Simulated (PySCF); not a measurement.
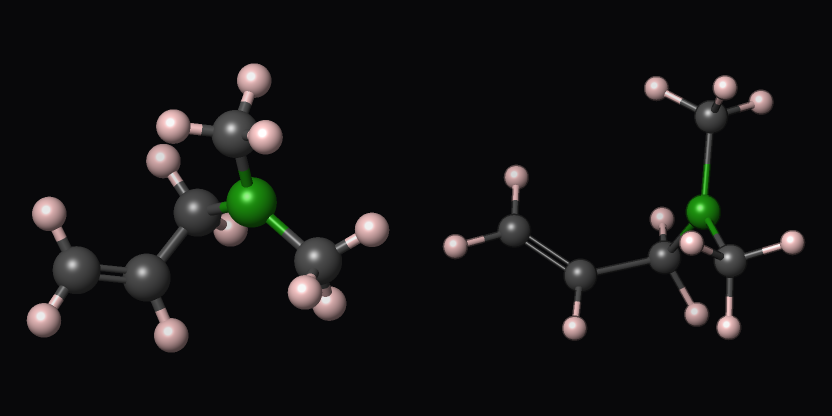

The same structure drawn twice, from different directions. Colours: carbon dark grey, boron green, hydrogen pink.

The geometry was computed by an optimisation with PBE0-D3(BJ)/def2-SVP. No frequency run is at hand to confirm it as a minimum.

Give the formula.

Answer. C₅H₁₁B, 17 atoms: 5 carbon, 11 hydrogen and 1 boron.

Describe its rings.

Answer. It has no ring.

Name some functional groups or characteristic bonds that it holds.

Answer. Among them: alkene.

Timing: the PBE0-D3(BJ)/def2-SVP geometry optimisation behind this (17 atoms in its input) took 2.3 min on one thread (processor not recorded).
